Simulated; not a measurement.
**Li16C: nudged elastic band (part 1 of 3)**

The run: nudged elastic band of Li16C (defect cell, 17 atoms in the cell). Method and program: DFT PBE, scalar-relativistic, plane waves, PAW, no spin polarisation.

It belongs to a series of runs on one base structure; here: band between the two ends. Figures and captions count atoms from 1; the log counts them from 0 in places.

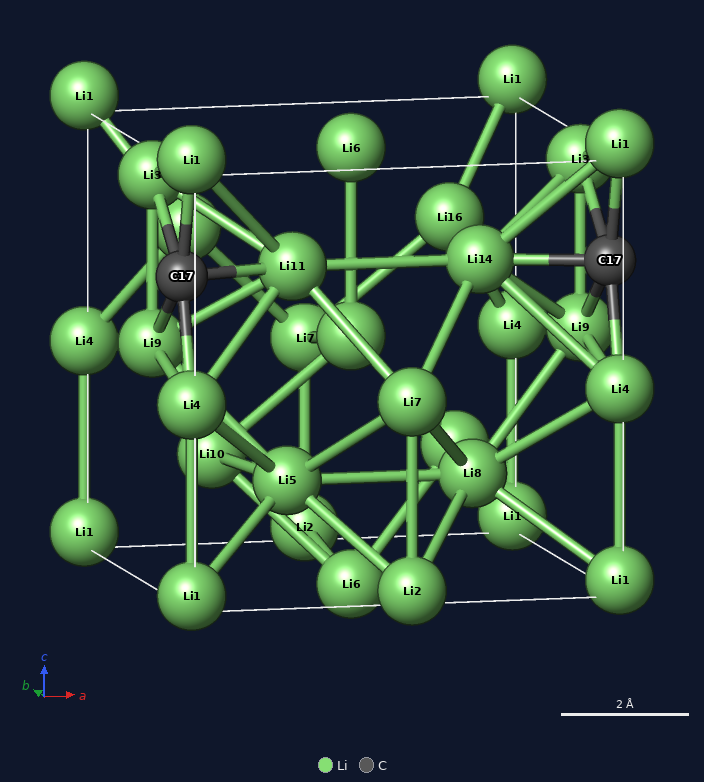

The structure as given in the input (ball-and-stick view of the cell of the calculation, seen slightly off an axis; atoms are numbered from 1 in the order of the input). An atom can appear more than once, as a periodic image.

**Input file**
```yaml
crystal:
  lattice:
    - [6.98, 0.0, 0.0]
    - [0.0, 6.98, 0.0]
    - [0.0, 0.0, 6.98]
  atoms:
    - { symbol: Li, position: [0.00057804, 0.03342856, 0.03216459] }
    - { symbol: Li, position: [0.50073167, -0.02576609, 0.03448908] }
    - { symbol: Li, position: [0.00068822, 0.39990148, -0.05624979] }
    - { symbol: Li, position: [0.0005772, 0.03316154, 0.47029753] }
    - { symbol: Li, position: [0.28413721, 0.27564291, 0.25133814] }
    - { symbol: Li, position: [0.50047875, 0.54207364, -0.03325477] }
    - { symbol: Li, position: [0.50071482, -0.02638393, 0.4675293] }
    - { symbol: Li, position: [0.71710174, 0.27581029, 0.25135539] }
    - { symbol: Li, position: [0.0007189, 0.40022958, 0.55827663] }
    - { symbol: Li, position: [0.21642305, 0.7074671, 0.25079001] }
    - { symbol: Li, position: [0.28153367, 0.21612281, 0.75089466] }
    - { symbol: Li, position: [0.50046249, 0.54221583, 0.53546117] }
    - { symbol: Li, position: [0.78487159, 0.70736091, 0.25080204] }
    - { symbol: Li, position: [0.71971192, 0.21636404, 0.75087386] }
    - { symbol: Li, position: [0.19328642, 0.8494217, 0.75130877] }
    - { symbol: Li, position: [0.80786394, 0.8495615, 0.75131626] }
    - { symbol: C, position: [0.00059069, 0.12473832, 0.75118732] }
basis:
  ecutwfc: 420.0
kpoints:
  mp_grid: { grid: [3, 3, 3] }
hamiltonian:
  xc: pbe
scf:
  occupations: { method: gaussian, width: 0.1 }
  lower_state_search: "off"
neb:
  images: 5
  f_tol: 0.03
  initial_path: idpp
  max_iterations: 80
  final_atoms:
    - { symbol: Li, position: [-8.031e-05, -0.03061288, -0.03347736] }
    - { symbol: Li, position: [0.50057363, -0.03273075, 0.02418637] }
    - { symbol: Li, position: [-9.564e-05, 0.52999699, -0.03291175] }
    - { symbol: Li, position: [0.0002492, 0.0566823, 0.59915303] }
    - { symbol: Li, position: [0.19349997, 0.24960627, 0.15093548] }
    - { symbol: Li, position: [0.50058138, 0.53250969, 0.02495905] }
    - { symbol: Li, position: [0.49985475, 0.03378709, 0.4585437] }
    - { symbol: Li, position: [0.80639612, 0.24959242, 0.15162125] }
    - { symbol: Li, position: [0.00025273, 0.44323237, 0.59833039] }
    - { symbol: Li, position: [0.21562508, 0.75023912, 0.2913479] }
    - { symbol: Li, position: [0.28087217, 0.25010162, 0.78310437] }
    - { symbol: Li, position: [0.49985744, 0.4656464, 0.45817908] }
    - { symbol: Li, position: [0.78468568, 0.75024478, 0.29152663] }
    - { symbol: Li, position: [0.71970954, 0.25011252, 0.78280273] }
    - { symbol: Li, position: [0.2827048, 0.74900428, 0.72545743] }
    - { symbol: Li, position: [0.71739578, 0.74900536, 0.7249515] }
    - { symbol: C, position: [0.00023921, 0.24983894, 0.87454462] }
  order_check: true
```

Run on 2 threads of AMD EPYC (Zen 3), 24 GiB of memory available, shared host.

Run as:
```bash
dft run input.yaml --threads 2 --pin off --max-ram 5120MiB --backend cpu --events-out ev --progress --plain --runs-dir out
```

**Log**
```
Warning: neb: disabling space-group detection — the band's intermediate images generally break the endpoint symmetry, so no spatial operation reduces the k-mesh or symmetrises the density, except that a semilocal band can use its path's symmetry ahead of convergence; time reversal is kept, so that k and −k are solved as one point where they differ and the mesh holds both, and exact exchange and, on two spinor components, a DFT+U term hold to it where the run has them: on two components no moment then forms, and a state that bears one, which a typed moment (crystal.atoms[].spin; refused beside efield: under a hybrid functional) reaches, can lie lower, under hf by electronvolts; crystal.symmetry.detect: false (a key that needs symmetry detection or time reversal refuses this as the deck is read) with time_reversal: false beside it drops time reversal too
Engine: dft, x86_64-unknown-linux-gnu
Pseudopotentials: kind: paw
Pseudopotential: Li, paw, valence charge 3, recommended cutoff 420 eV (normal), Li.paw
Pseudopotential: C, paw, valence charge 4, recommended cutoff 420 eV (normal), C.paw
Functional definition: PBE
  parameter kappa = 0.804
  parameter beta = 0.06672455060314922
  exchange = pbe_x(kappa = kappa, mu = beta*pi^2/3)
  correlation = pbe_c(beta = beta)
parallel-image band execution: 2 concurrent image workers
NEB image 0
Crystal: 17 atoms, lattice volume = 340.068 Å³
Basis set: ecut = 420 eV, 6667 PW (Γ), exchange–correlation on 96×96×96 points (8 copies of the dense FFT grid, shifted against one another)
Bands: 43, of which v1, the nominal top of the filled ones, is band 26 counted from 1 (25 counted from 0)
Symmetry: 1 space group operations
k-points: 14 of 27 (time reversal used)
Non-local potential: Li, projectors of the file, l = 0: 3, l = 1: 2, l = 2: 1
Non-local potential: C, projectors of the file, l = 0: 2, l = 1: 2, l = 2: 1
PAW form: soft (Blöchl's): semilocal exchange-correlation on the pseudo side does not see the compensation charge
PAW one-centre angular grid: Li, 110 points (default); XC on 64 Gauss nodes
PAW one-centre angular grid: C, 110 points (default); XC on 64 Gauss nodes
Initial density: superposition of atomic densities (neutral atoms: chi_scale 0, normalization atom), corrected by the library's trained network
Initial wavefunctions: pseudopotential atomic-orbital guess
Functional: x = pbe(κ = 0.804, μ = 0.2195149727645171), c = pbe(β = 0.06672455060314922)
SCF iter   1: F=—  HF=-3524.197085 eV  |F-HF|=—  |Δ(HF+E_count)|=         —  Δρ=5.76e-3  dr2=5.72e-1  ethr=1.77e-3  ⟨swp⟩=11.9  Hψ=3560  notcnv=0  defer=19
preconditioner: auto → Kerker (q_TF=auto, 1.995 Å⁻¹)  [metal: Δε(μ)=0.073 eV  Ē_g=4.666 eV  σ=0.100 eV  W_gap=0.38  n_scr=32 (ndim 8)  ℏωp=9.0 eV  f_vac=0.000  D(μ)=9.71/eV (n_scr^D=80)]
SCF iter   2: F=—  HF=-3524.154160 eV  |F-HF|=—  |Δ(HF+E_count)|=   4.29e-2  Δρ=2.32e-3  dr2=1.18e-1  ethr=1.10e-3  ⟨swp⟩=1.0  Hψ=714  notcnv=0  defer=25
SCF iter   3: F=—  HF=-3524.141872 eV  |F-HF|=—  |Δ(HF+E_count)|=   1.23e-2  Δρ=5.65e-4  dr2=4.65e-3  ethr=2.27e-4  ⟨swp⟩=1.2  Hψ=482  notcnv=0  defer=26
SCF iter   4: F=—  HF=-3524.141201 eV  |F-HF|=—  |Δ(HF+E_count)|=   6.72e-4  Δρ=1.75e-4  dr2=2.55e-4  ethr=8.94e-6  ⟨swp⟩=2.0  Hψ=622  notcnv=0  defer=26
SCF iter   5: F=—  HF=-3524.141178 eV  |F-HF|=—  |Δ(HF+E_count)|=   2.23e-5  Δρ=3.31e-5  dr2=1.12e-5  ethr=4.90e-7  ⟨swp⟩=2.0  Hψ=588  notcnv=0  defer=26
SCF iter   6: F=—  HF=-3524.141228 eV  |F-HF|=—  |Δ(HF+E_count)|=   4.96e-5  Δρ=8.36e-6  dr2=8.08e-7  ethr=2.16e-8  ⟨swp⟩=2.0  Hψ=608  notcnv=0  defer=26
SCF iter   7: F=-3524.141228 eV  HF=-3524.141228 eV  |F-HF|=2.16e-8  |Δ(HF+E_count)|=   8.08e-8  Δρ=1.44e-6  dr2=3.14e-8  ethr=1.92e-10  ⟨swp⟩=3.8  Hψ=1418  notcnv=0
SCF 1 converged in 7 iterations: F = -3524.141228 eV  dr2 = 3.14e-8
  greatest PAW one-centre occupation: 1.000 electrons in one spin orbital (limit 2), on the Li atom at site 10 (counted from 0), in its partial waves of l = 0
NSCF: frozen V_eff on 14 k-points
NEB image 6
SCF iter   1: F=—  HF=-3524.196821 eV  |F-HF|=—  |Δ(HF+E_count)|=         —  Δρ=5.79e-3  dr2=5.77e-1  ethr=1.77e-3  ⟨swp⟩=11.6  Hψ=3491  notcnv=0  defer=20
preconditioner: auto → Kerker (q_TF=auto, 1.995 Å⁻¹)  [metal: Δε(μ)=0.066 eV  Ē_g=4.666 eV  σ=0.100 eV  W_gap=0.35  n_scr=32 (ndim 8)  ℏωp=9.0 eV  f_vac=0.000  D(μ)=9.79/eV (n_scr^D=80)]
SCF iter   2: F=—  HF=-3524.153651 eV  |F-HF|=—  |Δ(HF+E_count)|=   4.32e-2  Δρ=2.33e-3  dr2=1.18e-1  ethr=1.11e-3  ⟨swp⟩=1.0  Hψ=714  notcnv=0  defer=25
SCF iter   3: F=—  HF=-3524.141398 eV  |F-HF|=—  |Δ(HF+E_count)|=   1.23e-2  Δρ=5.65e-4  dr2=4.65e-3  ethr=2.28e-4  ⟨swp⟩=1.2  Hψ=482  notcnv=0  defer=26
SCF iter   4: F=—  HF=-3524.140730 eV  |F-HF|=—  |Δ(HF+E_count)|=   6.68e-4  Δρ=1.75e-4  dr2=2.57e-4  ethr=8.95e-6  ⟨swp⟩=2.0  Hψ=622  notcnv=0  defer=26
SCF iter   5: F=—  HF=-3524.140708 eV  |F-HF|=—  |Δ(HF+E_count)|=   2.18e-5  Δρ=3.31e-5  dr2=1.12e-5  ethr=4.94e-7  ⟨swp⟩=2.0  Hψ=588  notcnv=0  defer=26
SCF iter   6: F=—  HF=-3524.140755 eV  |F-HF|=—  |Δ(HF+E_count)|=   4.67e-5  Δρ=8.41e-6  dr2=8.25e-7  ethr=2.15e-8  ⟨swp⟩=2.0  Hψ=608  notcnv=0  defer=26
SCF iter   7: F=-3524.140755 eV  HF=-3524.140755 eV  |F-HF|=2.23e-8  |Δ(HF+E_count)|=   8.15e-8  Δρ=1.45e-6  dr2=3.20e-8  ethr=1.92e-10  ⟨swp⟩=3.9  Hψ=1420  notcnv=0
SCF 2 converged in 7 iterations: F = -3524.140755 eV  dr2 = 3.20e-8
  greatest PAW one-centre occupation: 1.000 electrons in one spin orbital (limit 2), on the Li atom at site 2 (counted from 0), in its partial waves of l = 0
NSCF: frozen V_eff on 14 k-points
NEB end point (image 0): max|allowed force component| = 5.548e-3 eV/Å (the criterion of neb.relax_end_points is 1.000e-2)
NEB end point (image 6): max|allowed force component| = 1.505e-2 eV/Å (the criterion of neb.relax_end_points is 1.000e-2)
NEB image 1
SCF iter   1: F=—  HF=-3524.103155 eV  |F-HF|=—  |Δ(HF+E_count)|=         —  Δρ=5.95e-3  dr2=5.98e-1  ethr=1.77e-3  ⟨swp⟩=11.4  Hψ=3547  notcnv=0  defer=13
preconditioner: auto → Kerker (q_TF=auto, 1.995 Å⁻¹)  [metal: Δε(μ)=0.024 eV  Ē_g=4.660 eV  σ=0.100 eV  W_gap=0.13  n_scr=32 (ndim 8)  ℏωp=9.0 eV  f_vac=0.000  D(μ)=10.94/eV (n_scr^D=80)]
SCF iter   2: F=—  HF=-3524.060288 eV  |F-HF|=—  |Δ(HF+E_count)|=   4.29e-2  Δρ=2.40e-3  dr2=1.21e-1  ethr=1.15e-3  ⟨swp⟩=1.0  Hψ=714  notcnv=0  defer=20
SCF iter   3: F=—  HF=-3524.048266 eV  |F-HF|=—  |Δ(HF+E_count)|=   1.20e-2  Δρ=5.58e-4  dr2=4.22e-3  ethr=2.33e-4  ⟨swp⟩=1.1  Hψ=477  notcnv=0  defer=21
SCF iter   4: F=—  HF=-3524.047640 eV  |F-HF|=—  |Δ(HF+E_count)|=   6.26e-4  Δρ=1.52e-4  dr2=1.80e-4  ethr=8.12e-6  ⟨swp⟩=2.0  Hψ=617  notcnv=0  defer=21
SCF iter   5: F=—  HF=-3524.047626 eV  |F-HF|=—  |Δ(HF+E_count)|=   1.40e-5  Δρ=3.22e-5  dr2=1.02e-5  ethr=3.47e-7  ⟨swp⟩=2.0  Hψ=585  notcnv=0  defer=21
SCF iter   6: F=—  HF=-3524.047555 eV  |F-HF|=—  |Δ(HF+E_count)|=   7.08e-5  Δρ=6.85e-6  dr2=5.00e-7  ethr=1.96e-8  ⟨swp⟩=2.0  Hψ=603  notcnv=0  defer=21
SCF iter   7: F=-3524.047555 eV  HF=-3524.047555 eV  |F-HF|=1.27e-8  |Δ(HF+E_count)|=   2.78e-8  Δρ=1.27e-6  dr2=2.00e-8  ethr=1.92e-10  ⟨swp⟩=3.1  Hψ=1400  notcnv=0
[...]
NEB image 2
preconditioner: auto → Kerker (q_TF=auto, 1.995 Å⁻¹)  [metal: Δε(μ)=0.006 eV  Ē_g=4.652 eV  σ=0.100 eV  W_gap=0.03  n_scr=32 (ndim 8)  ℏωp=9.0 eV  f_vac=0.000  D(μ)=10.64/eV (n_scr^D=80)]
NEB image 3
preconditioner: auto → Kerker (q_TF=auto, 1.995 Å⁻¹)  [metal: Δε(μ)=0.016 eV  Ē_g=4.648 eV  σ=0.100 eV  W_gap=0.09  n_scr=32 (ndim 8)  ℏωp=9.0 eV  f_vac=0.000  D(μ)=10.29/eV (n_scr^D=80)]
NEB image 4
preconditioner: auto → Kerker (q_TF=auto, 1.995 Å⁻¹)  [metal: Δε(μ)=0.004 eV  Ē_g=4.652 eV  σ=0.100 eV  W_gap=0.02  n_scr=32 (ndim 8)  ℏωp=9.0 eV  f_vac=0.000  D(μ)=10.62/eV (n_scr^D=80)]
NEB image 5
preconditioner: auto → Kerker (q_TF=auto, 1.995 Å⁻¹)  [metal: Δε(μ)=0.028 eV  Ē_g=4.659 eV  σ=0.100 eV  W_gap=0.16  n_scr=32 (ndim 8)  ℏωp=9.0 eV  f_vac=0.000  D(μ)=10.97/eV (n_scr^D=80)]
NEB iter   1: max|band force component| = 4.477e-1 eV/Å  barrier→ = 0.2620 eV  barrier← = 0.2615 eV  CI = image 3  Δτ_max = 0.1074 Å  (49 SCF iters)
NEB image 1
Initial density: handed on by an earlier stage of this run
Initial wavefunctions: those handed on with the density
preconditioner: auto → Kerker (q_TF=auto, 1.995 Å⁻¹)  [metal: Δε(μ)=0.097 eV  Ē_g=4.718 eV  σ=0.100 eV  W_gap=0.45  n_scr=32 (ndim 8)  ℏωp=9.0 eV  f_vac=0.000  D(μ)=11.83/eV (n_scr^D=80)]
NEB image 2
preconditioner: auto → Kerker (q_TF=auto, 1.995 Å⁻¹)  [metal: Δε(μ)=0.038 eV  Ē_g=4.703 eV  σ=0.100 eV  W_gap=0.20  n_scr=32 (ndim 8)  ℏωp=9.0 eV  f_vac=0.000  D(μ)=12.20/eV (n_scr^D=92)]
NEB image 3
preconditioner: auto → Kerker (q_TF=auto, 1.995 Å⁻¹)  [metal: Δε(μ)=0.006 eV  Ē_g=4.698 eV  σ=0.100 eV  W_gap=0.03  n_scr=32 (ndim 8)  ℏωp=9.0 eV  f_vac=0.000  D(μ)=12.04/eV (n_scr^D=80)]
NEB image 4
preconditioner: auto → Kerker (q_TF=auto, 1.995 Å⁻¹)  [metal: Δε(μ)=0.038 eV  Ē_g=4.704 eV  σ=0.100 eV  W_gap=0.20  n_scr=32 (ndim 8)  ℏωp=9.0 eV  f_vac=0.000  D(μ)=12.18/eV (n_scr^D=92)]
NEB image 5
preconditioner: auto → Kerker (q_TF=auto, 1.995 Å⁻¹)  [metal: Δε(μ)=0.102 eV  Ē_g=4.718 eV  σ=0.100 eV  W_gap=0.47  n_scr=32 (ndim 8)  ℏωp=9.0 eV  f_vac=0.000  D(μ)=11.85/eV (n_scr^D=80)]
NEB iter   2: max|band force component| = 2.257e-1 eV/Å  barrier→ = 0.1821 eV  barrier← = 0.1817 eV  CI = image 3  Δτ_max = 0.1390 Å  (30 SCF iters)
[... from here on the SCF iterations and repeated set-up lines of each step are left out, up to the last step ...]
NEB image 1
NEB image 2
NEB image 3
NEB image 4
NEB image 5
NEB iter   3: max|band force component| = 1.498e-1 eV/Å  barrier→ = 0.1542 eV  barrier← = 0.1537 eV  CI = image 3  Δτ_max = 0.0483 Å  (30 SCF iters)
NEB image 1
NEB image 2
NEB image 3
NEB image 4
NEB image 5
NEB iter   4: max|band force component| = 1.029e-1 eV/Å  barrier→ = 0.1414 eV  barrier← = 0.1409 eV  CI = image 3  Δτ_max = 0.1098 Å  (30 SCF iters)
NEB image 1
NEB image 2
NEB image 3
NEB image 4
NEB image 5
NEB iter   5: max|band force component| = 3.467e-2 eV/Å  barrier→ = 0.1308 eV  barrier← = 0.1303 eV  CI = image 4  Δτ_max = 0.0795 Å  (30 SCF iters)
NEB image 1
NEB image 2
NEB image 3
NEB image 4
NEB image 5
NEB iter   6: max|band force component| = 3.036e-2 eV/Å  barrier→ = 0.1306 eV  barrier← = 0.1302 eV  CI = image 2  Δτ_max = 0.0260 Å  (30 SCF iters)
NEB image 1
preconditioner: auto → Kerker (q_TF=auto, 1.995 Å⁻¹)  [metal: Δε(μ)=0.098 eV  Ē_g=4.706 eV  σ=0.100 eV  W_gap=0.45  n_scr=32 (ndim 8)  ℏωp=9.0 eV  f_vac=0.000  D(μ)=12.12/eV (n_scr^D=80)]
NEB image 2
preconditioner: auto → Kerker (q_TF=auto, 1.995 Å⁻¹)  [metal: Δε(μ)=0.111 eV  Ē_g=4.687 eV  σ=0.100 eV  W_gap=0.46  n_scr=32 (ndim 8)  ℏωp=9.0 eV  f_vac=0.000  D(μ)=12.08/eV (n_scr^D=80)]
NEB image 3
preconditioner: auto → Resta (q_TF=auto, 1.995 Å⁻¹)  ε∞=4.7  [insulator: Δε(μ)=0.126 eV  Ē_g=4.680 eV  σ=0.100 eV  W_gap=0.50  n_scr=32 (ndim 8)  ℏωp=9.0 eV  f_vac=0.000  D(μ)=11.82/eV (n_scr^D=80)  ε∞_Penn≈4.7]
NEB image 4
preconditioner: auto → Kerker (q_TF=auto, 1.995 Å⁻¹)  [metal: Δε(μ)=0.112 eV  Ē_g=4.688 eV  σ=0.100 eV  W_gap=0.47  n_scr=32 (ndim 8)  ℏωp=9.0 eV  f_vac=0.000  D(μ)=12.07/eV (n_scr^D=80)]
NEB image 5
preconditioner: auto → Kerker (q_TF=auto, 1.995 Å⁻¹)  [metal: Δε(μ)=0.094 eV  Ē_g=4.706 eV  σ=0.100 eV  W_gap=0.44  n_scr=32 (ndim 8)  ℏωp=9.0 eV  f_vac=0.000  D(μ)=12.14/eV (n_scr^D=80)]
NEB image 1
NSCF: frozen V_eff on 14 k-points
NEB image 2
NSCF: frozen V_eff on 14 k-points
NEB image 3
NSCF: frozen V_eff on 14 k-points
NEB image 5
NSCF: frozen V_eff on 14 k-points
NEB image 4
NSCF: frozen V_eff on 14 k-points
the band table was solved once a step of the walk had ended and its energy, with any forces and stress, was formed, with the checks that follow a solve (2606 applications of the Hamiltonian). They found nothing against the state; the energy, forces and stress were not computed again (output.eigenvalues in the input reference)
```

Timing: the PBE path search behind this (17 atoms in its input) needed 6.4 min of wall time on 2 threads of AMD EPYC 7B13 (Zen 3). The machine was shared, so the time is rough. The program was a development build.
